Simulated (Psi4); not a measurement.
## Run report: BSiO₂F, interaction calculation (part 1 of 2)

System: BSiO₂F.
Method: TPSS/aug-cc-pVDZ, RKS, dispersion D2 (Psi4 1.11).

The geometry comes from this level: GFN2-xTB.

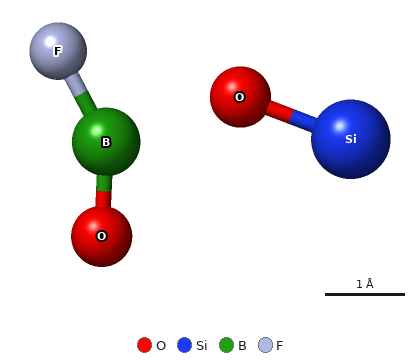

**Figure 1.** The structure as given in the input (ball-and-stick view, seen on its broad side). Bond lengths as drawn: B–F 1.31 Å, B–O 1.21 Å and O–Si 1.52 Å.

Input file (calc.inp):
```
memory 1600 MB

molecule {
  0 1
  O      0.969220    -0.226610     0.092820
  Si     1.818610    -1.296140    -0.563550
  --
  0 1
  O     -1.448730    -0.243810    -0.629360
  B     -0.738840     0.394110     0.117350
  F     -0.600260     1.372450     0.982750
  units angstrom
  symmetry c1
  no_reorient
  no_com
}

set {
  basis aug-cc-pVDZ
}

result, w = energy('tpss-d2', bsse_type='nocp', return_wfn=True)
print_variables()
```

Command:
```bash
psi4 -n 1 calc.inp calc.out
```

Output:
```
Psi4 1.11 release

  //>>>>>>>>>>>>>>>>>>>>>>>>>>>>>>>>>>>//
  //   ManyBody Setup: N-Body Levels 2 //
  //<<<<<<<<<<<<<<<<<<<<<<<<<<<<<<<<<<<//

    Model chemistry "(auto)" (§A):          3
        Number of 1-body computations:      2 (nocp: 2, cp: 0, vmfc_compute: 0)
        Number of 2-body computations:      1 (nocp: 1, cp: 0, vmfc_compute: 0)

    -----------------------------------------------------------------------
                               Psi4 1.11 release

    h
    h
    h

    -----------------------------------------------------------------------

    Memory:     1.5 GiB
    Threads:    1
                ecpint, einsums, f̶o̶r̶t̶e̶, gauxc, gcp, g̶d̶m̶a̶, geometric, g̶p̶u̶_̶d̶f̶c̶c̶,
                i̶n̶t̶e̶g̶r̶a̶t̶o̶r̶x̶x̶, i̶p̶i̶, libefp, m̶d̶i̶, m̶p̶2̶d̶, m̶r̶c̶c̶, ooo,
                o̶p̶e̶n̶f̶e̶r̶m̶i̶o̶n̶p̶s̶i̶4̶, pcmsolver, p̶s̶i̶4̶f̶o̶c̶k̶c̶i̶, p̶s̶i̶x̶a̶s̶,
                p̶y̶e̶i̶n̶s̶u̶m̶s̶, r̶e̶s̶p̶, s̶i̶m̶i̶n̶t̶, s̶n̶s̶m̶p̶2̶,
                v̶2̶r̶d̶m̶_̶c̶a̶s̶s̶c̶f̶

   => Loading Basis Set <=

    Name: AUG-CC-PVDZ
    Role: ORBITAL
    Keyword: BASIS

   => TPSS-D2: Empirical Dispersion <=

        s6 =       1.000000
    alpha6 =      20.000000
       sr6 =       1.100000

         ---------------------------------------------------------
                                   SCF
                              RKS Reference
                        1 Threads,   1525 MiB Core
         ---------------------------------------------------------

  ==> Geometry <==

    Molecular point group: c1
    Full point group: C1

    Geometry (in Bohr), charge = 0, multiplicity = 1:

       Center              X                  Y                   Z               Mass
    ------------   -----------------  -----------------  -----------------  -----------------
         O            1.831560355316    -0.428230837290     0.175404378965    15.994914619570
         SI           3.436674829019    -2.449349620251    -1.064955158002    27.976926534650

  Running in c1 symmetry.

  Rotational constants: A =      4.71367  B =      0.10482  C =      0.10254 [cm^-1]
  Rotational constants: A = 141312.14220  B =   3142.44815  C =   3074.08771 [MHz]
  Nuclear repulsion =   39.112560694880599

  Charge       = 0
  Multiplicity = 1
  Electrons    = 22
  Nalpha       = 11
  Nbeta        = 11

  ==> Algorithm <==

  SCF Algorithm Type is DF.
  DIIS enabled.
  MOM disabled.
  Fractional occupation disabled.
  Guess Type is SAD.
  Energy threshold   = 1.00e-06
  Density threshold  = 1.00e-06
  Integral threshold = 1.00e-12

  ==> Primary Basis <==

  Basis Set: AUG-CC-PVDZ
    Blend: AUG-CC-PVDZ
    Number of shells: 20
    Number of basis functions: 50
    Number of Cartesian functions: 54
    Spherical Harmonics?: true
    Max angular momentum: 2

  ==> DFT Potential <==

   => LibXC <=

    Version 7.1.2

   => Composite Functional: TPSS-D2 <=

    TPSS Meta-GGA XC Functional

    Deriv               =              1
    GGA                 =           TRUE
    Meta                =           TRUE

    Exchange Hybrid     =          FALSE
    MP2 Hybrid          =          FALSE

   => Exchange Functionals <=

    1.0000   XC_MGGA_X_TPSS

   => Correlation Functionals <=

    1.0000   XC_MGGA_C_TPSS

   => LibXC Density Thresholds  <==

    XC_MGGA_C_TPSS:  1.00E-15
    XC_MGGA_X_TPSS:  1.00E-15

   => Molecular Quadrature <=

    Radial Scheme          =       TREUTLER
    Pruning Scheme         =           NONE
    Nuclear Scheme         =       TREUTLER

    Blocking Scheme        =         OCTREE
    BS radius alpha        =              1
    Pruning alpha          =              1
    Radial Points          =             75
    Spherical Points       =            302
    Total Points           =          44330
    Total Blocks           =            406
    Max Points             =            256
    Max Functions          =             50
    Weights Tolerance      =       1.00E-15

   => Loading Basis Set <=

    Name: (AUG-CC-PVDZ AUX)
    Role: JKFIT
    Keyword: DF_BASIS_SCF

  ==> Integral Setup <==

  DFHelper Memory: AOs need 0.005 GiB; user supplied 0.963 GiB.
  SCF_SUBTYPE=INCORE selected. In-core MEM_DF algorithm will be used.
  Using in-core AOs.

  ==> MemDFJK: Density-Fitted J/K Matrices <==

    J tasked:                   Yes
    K tasked:                    No
    wK tasked:                   No
    Memory [MiB]:               986
    Algorithm:                 Core
    Schwarz Cutoff:           1E-12
    Mask sparsity (%):       0.0000
    Fitting Condition:        1E-10

   => Auxiliary Basis Set <=

  Basis Set: (AUG-CC-PVDZ AUX)
    Blend: AUG-CC-PVDZ-JKFIT
    Number of shells: 68
    Number of basis functions: 214
    Number of Cartesian functions: 251
    Spherical Harmonics?: true
    Max angular momentum: 3

  Cached 100.0% of DFT collocation blocks in 0.154 [GiB].

  Minimum eigenvalue in the overlap matrix is 1.5457095502E-03.
  Reciprocal condition number of the overlap matrix is 3.7690438627E-04.
    Using symmetric orthogonalization.

  ==> Pre-Iterations <==

  SCF Guess: Superposition of Atomic Densities via on-the-fly atomic UHF (no occupation information).

   -------------------------
    Irrep   Nso     Nmo
   -------------------------
     A         50      50
   -------------------------
    Total      50      50
   -------------------------

  ==> Iterations <==

                           Total Energy        Delta E     RMS |[F,P]|

   @DF-RKS iter SAD:  -364.26559678151449   -3.64266e+02   0.00000e+00
   @DF-RKS iter   1:  -364.37058375781322   -1.04987e-01   1.87039e-02 ADIIS/DIIS
   @DF-RKS iter   2:  -357.98825869165336    6.38233e+00   5.12388e-02 ADIIS/DIIS
   @DF-RKS iter   3:  -364.65198460536220   -6.66373e+00   1.05617e-02 ADIIS/DIIS
   @DF-RKS iter   4:  -364.73812178374112   -8.61372e-02   3.59866e-03 ADIIS/DIIS
   @DF-RKS iter   5:  -364.75265097875393   -1.45292e-02   1.36114e-03 ADIIS/DIIS
   @DF-RKS iter   6:  -364.75451000866349   -1.85903e-03   8.41264e-05 DIIS
   @DF-RKS iter   7:  -364.75451831602396   -8.30736e-06   2.05170e-06 DIIS
   @DF-RKS iter   8:  -364.75451831916149   -3.13753e-09   5.82695e-07 DIIS
  Energy and wave function converged.

  ==> Post-Iterations <==

   Electrons on quadrature grid:
      Ntotal   =   22.0000032464 ; deviation = 3.246e-06

    Orbital Energies [Eh]
    ---------------------

    Doubly Occupied:

       1A    -65.735976     2A    -18.901487     3A     -5.157967
       4A     -3.534975     5A     -3.534975     6A     -3.529064
       7A     -0.891503     8A     -0.403364     9A     -0.302386
      10A     -0.302386    11A     -0.279885

    Virtual:

      12A     -0.102446    13A     -0.102446    14A     -0.007495
      15A      0.012273    16A      0.038245    17A      0.038245
      18A      0.076452    19A      0.108968    20A      0.108968
      21A      0.151555    22A      0.159616    23A      0.159616
      24A      0.205062    25A      0.205062    26A      0.264202
      27A      0.279366    28A      0.389182    29A      0.389182
      30A      0.401153    31A      0.481039    32A      0.481041
      33A      0.554143    34A      0.554143    35A      0.644035
      36A      0.822568    37A      0.822573    38A      0.840143
      39A      1.012941    40A      1.012941    41A      1.145692
      42A      1.215737    43A      1.215737    44A      1.367522
      45A      2.556393    46A      3.185662    47A      3.185759
      48A      3.259257    49A      3.259257    50A      3.272473

    Final Occupation by Irrep:
              A
    DOCC [    11 ]
    NA   [    11 ]
    NB   [    11 ]

  @DF-RKS Final Energy:  -364.75451831916149

   => Energetics <=

    Nuclear Repulsion Energy =             39.1125606948805995
    One-Electron Energy =                -582.4908347436231679
    Two-Electron Energy =                 208.0887357986300685
    DFT Exchange-Correlation Energy =     -29.4649767494430392
    Empirical Dispersion Energy =          -0.0000033196058962
    VV10 Nonlocal Energy =                  0.0000000000000000
    Total Energy =                       -364.7545183191614910

Computation Completed

Properties will be evaluated at   0.000000,   0.000000,   0.000000 [a0]

Properties computed using the SCF density matrix

 Multipole Moments:

 ------------------------------------------------------------------------------------
     Multipole            Electronic (a.u.)      Nuclear  (a.u.)        Total (a.u.)
 ------------------------------------------------------------------------------------

 L = 1.  Multiply by 2.5417464519 to convert [e a0] to [Debye]
 Dipole X            :        -62.1569766           62.7659304            0.6089538
 Dipole Y            :         36.9499624          -37.7167414           -0.7667790
 Dipole Z            :         13.0355653          -13.5061372           -0.4705718
 Magnitude           :                                                    1.0863759

 ------------------------------------------------------------------------------------

	total time  =          5 seconds =       0.08 minutes

    Psi4 run time: 0:00:04.64

    -----------------------------------------------------------------------
                               Psi4 1.11 release

    h
    h
    h

    -----------------------------------------------------------------------

    Memory:     1.5 GiB
    Threads:    1
                ecpint, einsums, f̶o̶r̶t̶e̶, gauxc, gcp, g̶d̶m̶a̶, geometric, g̶p̶u̶_̶d̶f̶c̶c̶,
                i̶n̶t̶e̶g̶r̶a̶t̶o̶r̶x̶x̶, i̶p̶i̶, libefp, m̶d̶i̶, m̶p̶2̶d̶, m̶r̶c̶c̶, ooo,
                o̶p̶e̶n̶f̶e̶r̶m̶i̶o̶n̶p̶s̶i̶4̶, pcmsolver, p̶s̶i̶4̶f̶o̶c̶k̶c̶i̶, p̶s̶i̶x̶a̶s̶,
                p̶y̶e̶i̶n̶s̶u̶m̶s̶, r̶e̶s̶p̶, s̶i̶m̶i̶n̶t̶, s̶n̶s̶m̶p̶2̶,
                v̶2̶r̶d̶m̶_̶c̶a̶s̶s̶c̶f̶

  ==> Geometry <==

    Molecular point group: c1
    Full point group: C1

    Geometry (in Bohr), charge = 0, multiplicity = 1:

       Center              X                  Y                   Z               Mass
    ------------   -----------------  -----------------  -----------------  -----------------
         O           -2.737702929735    -0.460734126648    -1.189318034318    15.994914619570
         B           -1.396205250533     0.744759963304     0.221759360823    11.009305360000
         F           -1.134327004067     2.593554620885     1.857128349794    18.998403162730

  Running in c1 symmetry.

  Rotational constants: A =      0.38150  B =      0.25729  C =      0.15366 [cm^-1]
  Rotational constants: A =  11437.13140  B =   7713.32257  C =   4606.58996 [MHz]
  Nuclear repulsion =   51.241589641632487

  Charge       = 0
  Multiplicity = 1
  Electrons    = 22
  Nalpha       = 11
  Nbeta        = 11

  ==> Primary Basis <==

  Basis Set: AUG-CC-PVDZ
    Blend: AUG-CC-PVDZ
    Number of shells: 27
    Number of basis functions: 69
    Number of Cartesian functions: 75
    Spherical Harmonics?: true
    Max angular momentum: 2

   => Molecular Quadrature <=

    Radial Scheme          =       TREUTLER
    Pruning Scheme         =           NONE
    Nuclear Scheme         =       TREUTLER

    Blocking Scheme        =         OCTREE
    BS radius alpha        =              1
    Pruning alpha          =              1
    Radial Points          =             75
    Spherical Points       =            302
    Total Points           =          66607
    Total Blocks           =            556
    Max Points             =            256
    Max Functions          =             69
    Weights Tolerance      =       1.00E-15

  ==> Integral Setup <==

  DFHelper Memory: AOs need 0.010 GiB; user supplied 0.806 GiB.
  SCF_SUBTYPE=INCORE selected. In-core MEM_DF algorithm will be used.
  Using in-core AOs.

  ==> MemDFJK: Density-Fitted J/K Matrices <==

    J tasked:                   Yes
    K tasked:                    No
    wK tasked:                   No
    Memory [MiB]:               824
    Algorithm:                 Core
    Schwarz Cutoff:           1E-12
    Mask sparsity (%):       0.0000
    Fitting Condition:        1E-10

   => Auxiliary Basis Set <=

  Basis Set: (AUG-CC-PVDZ AUX)
    Blend: AUG-CC-PVDZ-JKFIT
    Number of shells: 84
    Number of basis functions: 258
    Number of Cartesian functions: 303
    Spherical Harmonics?: true
    Max angular momentum: 3

  Cached 100.0% of DFT collocation blocks in 0.312 [GiB].

  Minimum eigenvalue in the overlap matrix is 4.0724517386E-04.
  Reciprocal condition number of the overlap matrix is 7.9539417820E-05.
    Using symmetric orthogonalization.

  ==> Pre-Iterations <==
```

Cost: the Psi4 run behind this (5 atoms in its input) needed 32 s of wall time on one thread of Intel Xeon Platinum 8259CL (Skylake/Cascade Lake). The host was shared, so the time is rough.
